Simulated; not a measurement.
# SiGeS3: what a guessed cell relaxes into, part 2 of 3

Where does this trial cell of SiGeS3 go when cell and atoms are let free?

DFT PBE, scalar-relativistic, plane waves, PAW. The steps go on from the part before.

## (3) Coarse relaxation

File input.yaml:

```yaml
crystal:
  lattice:
    - [3.20019537, 1.84763366, 3.06420241]
    - [-3.20019537, 1.84763366, 3.06420241]
    - [0.0, -3.69526732, 3.06420241]
  atoms:
    - { symbol: Si, position: [0.0, 0.0, 0.0] }
    - { symbol: Ge, position: [0.5, 0.5, 0.5] }
    - { symbol: S, position: [0.0, 0.0, 0.5] }
    - { symbol: S, position: [0.5, 0.0, 0.0] }
    - { symbol: S, position: [0.0, 0.5, 0.0] }
basis:
  ecutwfc: 420
kpoints:
  mp_grid: { grid: [6, 6, 6] }
hamiltonian:
  xc: pbe
scf:
  occupations: { method: gaussian, width: 0.1 }
  lower_state_search: "off"
output:
  forces: true
  stress: true
  eigenvalues: true
relax:
  adjacent_minimum: "off"
  f_tol: 0.04
  max_steps: 70
  cell: { stress_tol: 0.4 }
```

Command:

```bash
$ dft run input.yaml --threads 1 --pin off --max-ram 2560MiB --backend cpu --events-out ev --progress --plain --runs-dir out
```

The program printed:

```text
Warning: RAYON_NUM_THREADS=1 ignored (pool sized by the plan → 1); use --threads N
Engine: dft, x86_64-unknown-linux-gnu
Pseudopotentials: kind: paw
Pseudopotential: Si, paw, valence charge 4, recommended cutoff 420 eV (normal), Si.paw
Pseudopotential: Ge, paw, valence charge 14, recommended cutoff 420 eV (normal), Ge.paw
Pseudopotential: S, paw, valence charge 6, recommended cutoff 420 eV (normal), S.paw
Functional definition: PBE
  parameter kappa = 0.804
  parameter beta = 0.06672455060314922
  exchange = pbe_x(kappa = kappa, mu = beta*pi^2/3)
  correlation = pbe_c(beta = beta)
Crystal: 5 atoms, lattice volume = 108.708 Å³
Basis set: ecut = 420 eV, 2117 PW (Γ), exchange–correlation on 72×72×72 points (8 copies of the dense FFT grid, shifted against one another)
Bands: 23, of which v1, the nominal top of the filled ones, is band 18 counted from 1 (17 counted from 0)
Symmetry: 12 space group operations
Space group: R-3m (ITA 166), of the structure as read, at distance tolerance 4.8e-5 Å
k-points: 32 of 216
Non-local potential: Si, projectors of the file, l = 0: 2, l = 1: 2, l = 2: 2
Non-local potential: Ge, projectors of the file, l = 0: 2, l = 1: 2, l = 2: 3, l = 3: 1
Non-local potential: S, projectors of the file, l = 0: 2, l = 1: 2, l = 2: 2
PAW form: soft (Blöchl's): semilocal exchange-correlation on the pseudo side does not see the compensation charge
PAW one-centre angular grid: Si, 110 points (default); XC on 64 Gauss nodes
PAW one-centre angular grid: Ge, 590 points (default); XC on 64 Gauss nodes
PAW one-centre angular grid: S, 110 points (default); XC on 64 Gauss nodes
Initial density: superposition of atomic densities (neutral atoms: chi_scale 0, normalization atom), corrected by the library's trained network
Initial wavefunctions: pseudopotential atomic-orbital guess
Functional: x = pbe(κ = 0.804, μ = 0.2195149727645171), c = pbe(β = 0.06672455060314922)
SCF iter   1: F=—  HF=-7635.378342 eV  |F-HF|=—  |Δ(HF+E_count)|=         —  Δρ=2.16e-3  dr2=4.39e-3  ethr=1.77e-3  ⟨swp⟩=6.6  Hψ=3776  notcnv=0
preconditioner: auto → Kerker (q_TF=auto, 2.269 Å⁻¹)  [metal: Δε(μ)=0.027 eV  Ē_g=7.644 eV  σ=0.100 eV  W_gap=0.15  n_scr=20 (ndim 8)  ℏωp=18.2 eV  f_vac=0.000  D(μ)=5.76/eV (n_scr^D=62)]
SCF iter   2: F=—  HF=-7635.377855 eV  |F-HF|=—  |Δ(HF+E_count)|=   4.87e-4  Δρ=1.19e-3  dr2=1.81e-3  ethr=1.22e-5  ⟨swp⟩=1.9  Hψ=1095  notcnv=0
SCF iter   3: F=—  HF=-7635.377752 eV  |F-HF|=—  |Δ(HF+E_count)|=   1.03e-4  Δρ=2.48e-4  dr2=5.18e-5  ethr=5.02e-6  ⟨swp⟩=2.2  Hψ=1263  notcnv=0
SCF iter   4: F=—  HF=-7635.377832 eV  |F-HF|=—  |Δ(HF+E_count)|=   7.94e-5  Δρ=1.13e-4  dr2=1.78e-5  ethr=1.44e-7  ⟨swp⟩=2.0  Hψ=1042  notcnv=0
SCF iter   5: F=—  HF=-7635.377834 eV  |F-HF|=—  |Δ(HF+E_count)|=   2.36e-6  Δρ=5.13e-5  dr2=2.96e-6  ethr=4.95e-8  ⟨swp⟩=2.0  Hψ=1059  notcnv=0
SCF iter   6: F=—  HF=-7635.377836 eV  |F-HF|=—  |Δ(HF+E_count)|=   1.86e-6  Δρ=9.33e-6  dr2=1.16e-7  ethr=8.22e-9  ⟨swp⟩=3.0  Hψ=1479  notcnv=0
SCF iter   7: F=-7635.377836 eV  HF=-7635.377836 eV  |F-HF|=7.70e-9  |Δ(HF+E_count)|=   1.28e-7  Δρ=2.50e-6  dr2=1.11e-8  ethr=2.78e-10  ⟨swp⟩=5.3  Hψ=2730  notcnv=0
SCF 1 converged in 7 iterations: F = -7635.377836 eV  dr2 = 1.11e-8
relax step   1: F+E_penalty+E_count = -7635.37783604 eV  Δ(F+E_penalty+E_count) = +0.000e0 eV  max|allowed force component| = 1.378e-29 eV/Å  Δτ_max = 0.0000 Å  P = -6.733 GPa  Ω = 108.708 Å³  (7 SCF iters, dr2 threshold 1.00e-7 eV, accepted)
Crystal: 5 atoms, lattice volume = 102.140 Å³
Basis set: ecut = 420 eV, 1989 PW (Γ), exchange–correlation on 72×72×72 points (8 copies of the dense FFT grid, shifted against one another)
Initial density: handed on by an earlier stage of this run
Initial wavefunctions: those handed on with the density
iter 1 solved again at ethr=2.48e-5 eV; its pass at ethr=3.10e-3 eV (dr2=8.93e-3 eV) is discarded
SCF iter   1: F=—  HF=-7635.752923 eV  |F-HF|=—  |Δ(HF+E_count)|=         —  Δρ=2.81e-3  dr2=8.87e-3  ethr=2.48e-5  ⟨swp⟩=2.2  Hψ=4624  notcnv=0
preconditioner: auto → Kerker (q_TF=auto, 2.293 Å⁻¹)  [metal: Δε(μ)=0.013 eV  Ē_g=7.970 eV  σ=0.100 eV  W_gap=0.07  n_scr=20 (ndim 8)  ℏωp=18.7 eV  f_vac=0.000  D(μ)=4.99/eV (n_scr^D=44)]
SCF iter   2: F=—  HF=-7635.751552 eV  |F-HF|=—  |Δ(HF+E_count)|=   1.37e-3  Δρ=1.66e-3  dr2=2.96e-3  ethr=2.46e-5  ⟨swp⟩=1.0  Hψ=736  notcnv=0
SCF iter   3: F=—  HF=-7635.751048 eV  |F-HF|=—  |Δ(HF+E_count)|=   5.05e-4  Δρ=2.41e-4  dr2=6.39e-5  ethr=8.23e-6  ⟨swp⟩=2.6  Hψ=1182  notcnv=0
SCF iter   4: F=—  HF=-7635.751070 eV  |F-HF|=—  |Δ(HF+E_count)|=   2.23e-5  Δρ=1.15e-4  dr2=1.91e-5  ethr=1.78e-7  ⟨swp⟩=2.0  Hψ=1125  notcnv=0
SCF iter   5: F=—  HF=-7635.751073 eV  |F-HF|=—  |Δ(HF+E_count)|=   2.98e-6  Δρ=3.68e-5  dr2=2.71e-6  ethr=5.30e-8  ⟨swp⟩=2.9  Hψ=1308  notcnv=0
SCF iter   6: F=-7635.751073 eV  HF=-7635.751073 eV  |F-HF|=4.18e-11  |Δ(HF+E_count)|=   5.64e-7  Δρ=7.90e-6  dr2=1.11e-7  ethr=1.39e-9  ⟨swp⟩=6.3  Hψ=3275  notcnv=0
SCF 2 converged in 6 iterations: F = -7635.751073 eV  dr2 = 1.11e-7
relax step   2: F+E_penalty+E_count = -7635.75107341 eV  Δ(F+E_penalty+E_count) = -3.732e-1 eV  max|allowed force component| = 1.273e-29 eV/Å  Δτ_max = 0.0000 Å  P = -4.433 GPa  Ω = 102.140 Å³  energy of the carried Pulay correction = +4.592e-4 eV  (6 SCF iters, dr2 threshold 5.00e-7 eV, accepted)
Crystal: 5 atoms, lattice volume = 96.381 Å³
Basis set: ecut = 420 eV, 1917 PW (Γ), exchange–correlation on 72×72×72 points (8 copies of the dense FFT grid, shifted against one another)
iter 1 solved again at ethr=2.13e-5 eV; its pass at ethr=3.10e-3 eV (dr2=7.68e-3 eV) is discarded
SCF iter   1: F=—  HF=-7635.979044 eV  |F-HF|=—  |Δ(HF+E_count)|=         —  Δρ=3.06e-3  dr2=8.12e-3  ethr=2.13e-5  ⟨swp⟩=2.1  Hψ=4692  notcnv=0
preconditioner: auto → Kerker (q_TF=auto, 2.315 Å⁻¹)  [metal: Δε(μ)=0.011 eV  Ē_g=8.294 eV  σ=0.100 eV  W_gap=0.06  n_scr=20 (ndim 8)  ℏωp=19.3 eV  f_vac=0.000  D(μ)=5.08/eV (n_scr^D=44)]
SCF iter   2: F=—  HF=-7635.977670 eV  |F-HF|=—  |Δ(HF+E_count)|=   1.37e-3  Δρ=1.87e-3  dr2=3.36e-3  ethr=2.13e-5  ⟨swp⟩=1.0  Hψ=736  notcnv=0
SCF iter   3: F=—  HF=-7635.976990 eV  |F-HF|=—  |Δ(HF+E_count)|=   6.79e-4  Δρ=2.75e-4  dr2=8.87e-5  ethr=9.33e-6  ⟨swp⟩=2.4  Hψ=1166  notcnv=0
SCF iter   4: F=—  HF=-7635.976947 eV  |F-HF|=—  |Δ(HF+E_count)|=   4.30e-5  Δρ=1.61e-4  dr2=3.53e-5  ethr=2.46e-7  ⟨swp⟩=2.0  Hψ=1152  notcnv=0
SCF iter   5: F=—  HF=-7635.976949 eV  |F-HF|=—  |Δ(HF+E_count)|=   1.87e-6  Δρ=3.77e-5  dr2=2.97e-6  ethr=9.82e-8  ⟨swp⟩=2.2  Hψ=1317  notcnv=0
SCF iter   6: F=-7635.976949 eV  HF=-7635.976949 eV  |F-HF|=6.88e-8  |Δ(HF+E_count)|=   3.14e-7  Δρ=1.08e-5  dr2=2.60e-7  ethr=1.39e-9  ⟨swp⟩=6.4  Hψ=3289  notcnv=0
SCF 3 converged in 6 iterations: F = -7635.976949 eV  dr2 = 2.60e-7
relax step   3: F+E_penalty+E_count = -7635.97694929 eV  Δ(F+E_penalty+E_count) = -2.259e-1 eV  max|allowed force component| = 1.303e-29 eV/Å  Δτ_max = 0.0000 Å  P = -1.226 GPa  Ω = 96.381 Å³  energy of the carried Pulay correction = +8.851e-4 eV  (6 SCF iters, dr2 threshold 5.00e-7 eV, accepted)
Crystal: 5 atoms, lattice volume = 94.123 Å³
Basis set: ecut = 420 eV, 1839 PW (Γ), exchange–correlation on 72×72×72 points (8 copies of the dense FFT grid, shifted against one another)
iter 1 solved again at ethr=1.24e-5 eV; its pass at ethr=3.10e-3 eV (dr2=4.47e-3 eV) is discarded
SCF iter   1: F=—  HF=-7636.035244 eV  |F-HF|=—  |Δ(HF+E_count)|=         —  Δρ=2.57e-3  dr2=5.10e-3  ethr=1.24e-5  ⟨swp⟩=2.8  Hψ=5101  notcnv=0
preconditioner: auto → Kerker (q_TF=auto, 2.324 Å⁻¹)  [metal: Δε(μ)=0.017 eV  Ē_g=8.426 eV  σ=0.100 eV  W_gap=0.10  n_scr=18 (ndim 8)  ℏωp=19.5 eV  f_vac=0.000  D(μ)=5.32/eV (n_scr^D=56)]
SCF iter   2: F=—  HF=-7636.035108 eV  |F-HF|=—  |Δ(HF+E_count)|=   1.36e-4  Δρ=1.60e-3  dr2=2.23e-3  ethr=1.24e-5  ⟨swp⟩=1.0  Hψ=736  notcnv=0
SCF iter   3: F=—  HF=-7636.035077 eV  |F-HF|=—  |Δ(HF+E_count)|=   3.10e-5  Δρ=2.10e-4  dr2=4.37e-5  ethr=6.19e-6  ⟨swp⟩=2.5  Hψ=1173  notcnv=0
SCF iter   4: F=—  HF=-7636.035038 eV  |F-HF|=—  |Δ(HF+E_count)|=   3.89e-5  Δρ=1.15e-4  dr2=1.42e-5  ethr=1.21e-7  ⟨swp⟩=2.0  Hψ=1056  notcnv=0
SCF iter   5: F=—  HF=-7636.035037 eV  |F-HF|=—  |Δ(HF+E_count)|=   1.23e-6  Δρ=2.61e-5  dr2=8.32e-7  ethr=3.95e-8  ⟨swp⟩=2.2  Hψ=1210  notcnv=0
SCF iter   6: F=-7636.035037 eV  HF=-7636.035037 eV  |F-HF|=8.87e-9  |Δ(HF+E_count)|=   1.45e-7  Δρ=7.19e-6  dr2=7.48e-8  ethr=1.39e-9  ⟨swp⟩=5.4  Hψ=3155  notcnv=0
SCF 4 converged in 6 iterations: F = -7636.035037 eV  dr2 = 7.48e-8
relax step   4: F+E_penalty+E_count = -7636.03503719 eV  Δ(F+E_penalty+E_count) = -5.809e-2 eV  max|allowed force component| = 4.051e-29 eV/Å  Δτ_max = 0.0000 Å  P = +0.399 GPa  Ω = 94.123 Å³  energy of the carried Pulay correction = +1.051e-3 eV  (6 SCF iters, dr2 threshold 5.00e-7 eV, accepted)
Crystal: 5 atoms, lattice volume = 94.719 Å³
Basis set: ecut = 420 eV, 1863 PW (Γ), exchange–correlation on 72×72×72 points (8 copies of the dense FFT grid, shifted against one another)
iter 1 solved again at ethr=4.42e-7 eV; its pass at ethr=3.10e-3 eV (dr2=1.59e-4 eV) is discarded
SCF iter   1: F=—  HF=-7636.036382 eV  |F-HF|=—  |Δ(HF+E_count)|=         —  Δρ=4.07e-4  dr2=1.61e-4  ethr=4.42e-7  ⟨swp⟩=3.0  Hψ=4442  notcnv=0
preconditioner: auto → Kerker (q_TF=auto, 2.322 Å⁻¹)  [metal: Δε(μ)=0.025 eV  Ē_g=8.387 eV  σ=0.100 eV  W_gap=0.14  n_scr=18 (ndim 8)  ℏωp=19.5 eV  f_vac=0.000  D(μ)=5.29/eV (n_scr^D=56)]
SCF iter   2: F=—  HF=-7636.036318 eV  |F-HF|=—  |Δ(HF+E_count)|=   6.31e-5  Δρ=2.31e-4  dr2=5.40e-5  ethr=4.42e-7  ⟨swp⟩=1.0  Hψ=736  notcnv=0
SCF iter   3: F=—  HF=-7636.036309 eV  |F-HF|=—  |Δ(HF+E_count)|=   9.44e-6  Δρ=4.53e-5  dr2=2.30e-6  ethr=1.50e-7  ⟨swp⟩=2.8  Hψ=1184  notcnv=0
iter 4 did not close the SCF: its close was put off for the readings that it lacked (scf_convergence_deferred on its scf_iter line)
SCF iter   4: F=-7636.036309 eV  HF=-7636.036309 eV  |F-HF|=4.44e-7  |Δ(HF+E_count)|=   2.07e-8  Δρ=2.24e-5  dr2=4.84e-7  ethr=6.40e-9  ⟨swp⟩=2.0  Hψ=1177  notcnv=0
iter 5 did not close the SCF: its close was put off for the readings that it lacked (scf_convergence_deferred on its scf_iter line)
SCF iter   5: F=-7636.036309 eV  HF=-7636.036309 eV  |F-HF|=1.43e-8  |Δ(HF+E_count)|=   1.18e-7  Δρ=5.94e-6  dr2=4.30e-8  ethr=1.35e-9  ⟨swp⟩=2.8  Hψ=1280  notcnv=0
SCF iter   6: F=-7636.036309 eV  HF=-7636.036309 eV  |F-HF|=2.56e-10  |Δ(HF+E_count)|=   2.42e-8  Δρ=1.53e-6  dr2=3.81e-9  ethr=1.19e-10  ⟨swp⟩=1.9  Hψ=2189  notcnv=0
SCF 5 converged in 6 iterations: F = -7636.036309 eV  dr2 = 3.81e-9
relax step   5: F+E_penalty+E_count = -7636.03630891 eV  Δ(F+E_penalty+E_count) = -1.272e-3 eV  max|allowed force component| = 5.601e-30 eV/Å  Δτ_max = 0.0000 Å  P = -0.071 GPa  Ω = 94.719 Å³  energy of the carried Pulay correction = +1.004e-3 eV  (6 SCF iters, dr2 threshold 5.00e-7 eV, accepted)
Basis set: ecut = 420 eV, 1863 PW (Γ), exchange–correlation on 64×64×64 points (8 copies of the dense FFT grid, shifted against one another)
Initial wavefunctions: pseudopotential atomic-orbital guess (no wavefunctions were taken with the density)
iter 1 solved again at ethr=2.14e-7 eV; its pass at ethr=3.10e-3 eV (dr2=7.70e-5 eV) is discarded
SCF iter   1: F=—  HF=-7636.034994 eV  |F-HF|=—  |Δ(HF+E_count)|=         —  Δρ=1.84e-4  dr2=1.16e-6  ethr=2.14e-7  ⟨swp⟩=3.0  Hψ=5475  notcnv=0
preconditioner: auto → Kerker (q_TF=auto, 2.322 Å⁻¹)  [metal: Δε(μ)=0.025 eV  Ē_g=8.387 eV  σ=0.100 eV  W_gap=0.14  n_scr=18 (ndim 8)  ℏωp=19.5 eV  f_vac=0.000  D(μ)=5.30/eV (n_scr^D=56)]
SCF iter   2: F=—  HF=-7636.035452 eV  |F-HF|=—  |Δ(HF+E_count)|=   4.58e-4  Δρ=9.78e-5  dr2=6.88e-7  ethr=3.21e-9  ⟨swp⟩=2.0  Hψ=1287  notcnv=0
SCF iter   3: F=—  HF=-7636.035505 eV  |F-HF|=—  |Δ(HF+E_count)|=   5.30e-5  Δρ=2.88e-5  dr2=7.90e-8  ethr=1.91e-9  ⟨swp⟩=2.9  Hψ=1280  notcnv=0
SCF iter   4: F=—  HF=-7636.035510 eV  |F-HF|=—  |Δ(HF+E_count)|=   4.61e-6  Δρ=3.52e-6  dr2=3.34e-9  ethr=2.19e-10  ⟨swp⟩=2.1  Hψ=1182  notcnv=0
iter 5 did not close the SCF: its close was put off for the readings that it lacked (scf_convergence_deferred on its scf_iter line)
SCF iter   5: F=-7636.035510 eV  HF=-7636.035510 eV  |F-HF|=2.30e-10  |Δ(HF+E_count)|=   6.02e-8  Δρ=5.44e-7  dr2=5.12e-10  ethr=9.27e-12  ⟨swp⟩=2.0  Hψ=1139  notcnv=0
SCF iter   6: F=-7636.035510 eV  HF=-7636.035510 eV  |F-HF|=3.91e-11  |Δ(HF+E_count)|=  4.18e-11  Δρ=2.37e-7  dr2=1.24e-10  ethr=1.42e-12  ⟨swp⟩=1.6  Hψ=2235  notcnv=0
SCF 6 converged in 6 iterations: F = -7636.035510 eV  dr2 = 1.24e-10
relax step   6: F+E_penalty+E_count = -7636.03550998 eV  Δ(F+E_penalty+E_count) = +7.989e-4 eV  max|allowed force component| = 7.954e-30 eV/Å  Δτ_max = 0.0000 Å  P = -0.073 GPa  Ω = 94.719 Å³  stress off target by 8.29e-2 GPa  SCF on the basis re-selected at this cell (its energy is not comparable with the rows above)  (6 SCF iters)
basis re-selected at this cell: Δ(F+E_penalty+E_count) = +7.989e-4 eV, ΔP = -0.001 GPa vs the last step (what re-selecting the basis moved, of the pressure what is left beyond the Pulay correction that the steps carried, after the strain that the cell walked since its last selection, with what the two solves' SCF thresholds leave and, on support functions, any second-order correction that the steps lacked; it is no measure of the basis error at this ecutwfc). The dense FFT grid was sized anew with the basis: this SCF ran on 32×32×32 points, the steps before it on 36×36×36, so part of this shift can come from that change (see relax.cell in the input reference). This SCF's stress stands 8.29e-2 GPa from its target on what of the cell is left free (relax.cell.stress_tol is 4.00e-1 GPa) and its largest allowed force component is 7.95e-30 eV/Å (relax.f_tol is 4.00e-2 eV/Å): within both
SCF converged after 6 iterations
Free energy (F): -7636.035510 eV
Harris-Foulkes:  -7636.035510 eV  (|F-HF|=3.91e-11)
Internal energy: -7636.009004 eV  (E = F + TS)
E sigma→0 (E₀):  -7636.022257 eV
Entropy (-TS):   -0.026506 eV (-5.301 meV/atom)
Fermi energy:    7.450305 eV
--- Per-component energies (eV) ---
  E_band       = -142.410590
  E_kinetic    = 470.356601
  E_local      = -2796.028153  (includes V_loc(G=0)·N_el)
  E_nonlocal   = 521.558822
  E_hartree    = 1175.490667
  E_xc         = -421.102991
  E_vxc        = -372.223231  (∫ρ·V_xc dr)
  E_paw        = -4326.102134  (= ΣΔE_a)
  E_vpaw       = -317.056152  (= ΣTr[D̂ρ^β])
  E_aug_tail   = 0.000316  (compensation charges beyond the density's cutoff)
  E_ewald      = -2260.182131
  E_smearing   = -0.026506  (= −TS)
  E_closure    = 0.000000  (closes the sum)
  Σ components = -7636.035510   (vs F -7636.035510, Δ=0.00e0)
--- Forces (eV/Å), atoms counted from 1 ---
  atom   1  Si    -0.00000000    -0.00000000    -0.00000000
  atom   2  Ge    -0.00000000     0.00000000    -0.00000000
  atom   3  S     -0.00000000     0.00000000     0.00000000
  atom   4  S      0.00000000     0.00000000     0.00000000
  atom   5  S      0.00000000     0.00000000     0.00000000
  max |Σ_I F_I| component: 2.30e-30 eV/Å
--- Stress (GPa, compression-positive) ---
       -0.082897      -0.000000       0.000000
       -0.000000      -0.082897       0.000000
        0.000000       0.000000      -0.052002
  P = ⅓ Tr σ = -0.0726 GPa (-0.726 kbar)
--- Band table (eV; the first three rows and the last of 32) ---
  k-point 0: bands = ["-18.1716", "-18.1716", "-18.1703", "-18.1703", "-18.1703", "-7.9166", "-4.2303", "-4.2303", "-0.1032", "0.7650", "0.7650", "0.7664", "4.9006", "5.8182", "5.8182", "5.8202", "6.2795", "6.2829", "6.2829", "10.8363", "10.8363", "10.8415", "11.7758"]
  k-point 1: bands = ["-18.1716", "-18.1714", "-18.1704", "-18.1704", "-18.1703", "-7.7821", "-4.5524", "-4.2174", "-0.4010", "0.8591", "0.8601", "1.3711", "4.3428", "5.5380", "5.5394", "6.0695", "6.2026", "6.2075", "6.8565", "10.0827", "10.4991", "10.5029", "11.8937"]
  k-point 2: bands = ["-18.1715", "-18.1709", "-18.1705", "-18.1705", "-18.1703", "-7.4261", "-5.2588", "-4.1913", "-0.3931", "1.0777", "1.0791", "1.4379", "4.8348", "4.8371", "4.8629", "5.7002", "6.3338", "6.3390", "8.0947", "8.9557", "9.9325", "9.9370", "12.1766"]
  k-point 31: bands = ["-18.1710", "-18.1710", "-18.1710", "-18.1702", "-18.1702", "-5.3719", "-5.3719", "-5.3691", "-3.4576", "-0.1640", "2.2881", "2.2881", "2.2885", "5.5129", "5.5129", "7.9528", "7.9528", "7.9534", "9.8953", "9.8969", "9.8969", "10.8482", "10.8482"]
--- Relaxed structure (5 steps of the walk, 5 accepted, 1 SCFs on fresh bases) ---
  F+E_penalty+E_count = -7636.03550998 eV   max|allowed force component| = 7.954e-30 eV/Å   (the final SCF, on the basis selected at the relaxed cell)
  cell:  # Å, volume = 94.7191 Å³
    - [3.2238142940723296, 1.8612700505000224, 2.6309144446466655]
    - [-3.2238142940723296, 1.8612700505000224, 2.6309144446466655]
    - [-9.150180064626338e-34, -3.722540101000045, 2.6309144446466655]
  atoms:
    - { symbol: Si, position: [-4.160363564386371e-35, -4.2716369026288613e-35, 3.92756633115957e-35] }
    - { symbol: Ge, position: [0.5, 0.5, 0.5] }
    - { symbol: S, position: [-2.7755575615628914e-17, -2.7755575615628914e-17, 0.5] }
    - { symbol: S, position: [0.5, -2.7755575615628914e-17, 0.0] }
    - { symbol: S, position: [-2.7755575615628914e-17, 0.5, 0.0] }
```

Wall time 58 s (1 thread of Intel Xeon at 2.50GHz (Skylake/Cascade Lake), shared host); peak memory 0.44 GiB.

The steps of the relaxation:

```csv
step,E - E(step 1) (eV/cell),largest force component (eV/Å),pressure (GPa),volume (Å³)
1,0.0000,0.0000,-6.73,108.71
2,-0.3732,0.0000,-4.43,102.14
3,-0.5991,0.0000,-1.23,96.38
4,-0.6572,0.0000,0.40,94.12
5,-0.6585,0.0000,-0.07,94.72
6,-0.6577,0.0000,-0.07,94.72
```

Step 1 is the start. Step 6 repeats the geometry before it on a plane-wave basis chosen anew for that cell, so its energy need not be comparable with the rows above.

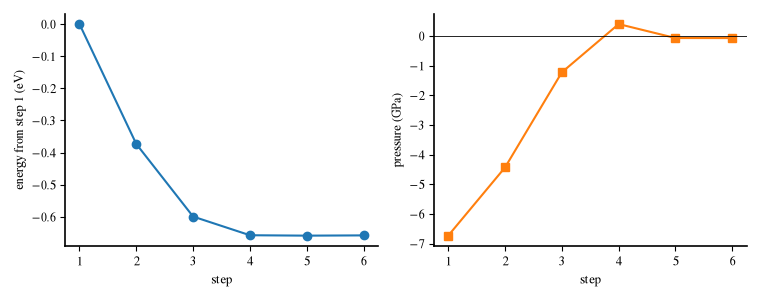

Energy and pressure along the relaxation.

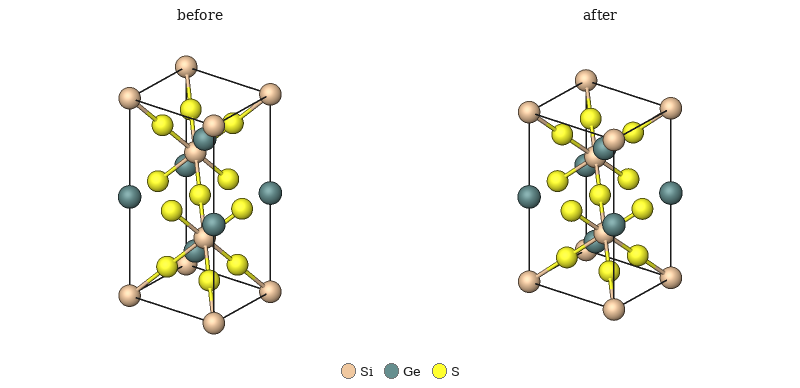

The structure before (left) and after (right) the relaxation, drawn at the same scale.

Lengths and angles in the start's conventional setting:

|  | before | after | change |
| --- | --- | --- | --- |
| a (Å) | 6.400 | 6.448 | +0.7 % |
| b (Å) | 6.400 | 6.448 | +0.7 % |
| c (Å) | 9.193 | 7.893 | -14.1 % |
| volume (Å³/atom) | 21.74 | 18.94 | -12.9 % |
| shortest distance (Å) | 2.400 | 2.279 | -5.0 % |
| space group (0.01 Å) | R-3m | Pm-3m | changed |

Forces and stress were held to the start's 12 operations: a distortion of lower symmetry was not tested.

(Continued in part 3 of 3.)
